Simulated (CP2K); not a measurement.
# C 1s spectrum of 2-carboxythiophene

2-carboxythiophene (C₅H₄O₂S) as a free molecule: its C 1s excitations, computed by linear-response time-dependent DFT in CP2K (PBE with 45 % exact exchange, aug-cc-pVDZ basis) at a relaxed geometry; the core level is corrected by the GW2X method. Each line is drawn as a Gaussian of 0.6 eV full width. Dashed lines mark the ionisation thresholds that lie within the plot.

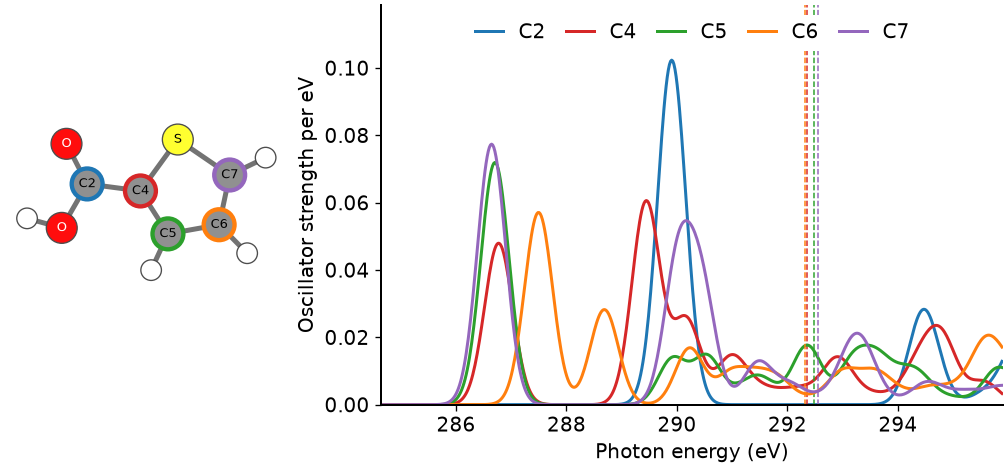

The first maxima lie at 286.6 eV for C7 (bonded to C, S and H), 286.7 eV for C5 (bonded to two C and H), 286.8 eV for C4 (bonded to two C and S), 287.5 eV for C6 (bonded to two C and H) and 289.9 eV for C2 (bonded to C and two O). The level of C2 is the deepest: its ionisation energy, 296.6 eV, exceeds that of C6 by 4.3 eV. C 1s lines computed in this way lie anywhere from about right to 2.5 eV too high, depending on the molecule; vibrations are left out. Lines above the threshold stand for a continuum and depend on the basis set.

The run (CP2K, core-level spectrum, PBEh(45%), all-electron, C5H4O2S, 12 atoms, basis aug-cc-pVDZ) took 66 s on 2 threads of Arm Neoverse V1, shared host.
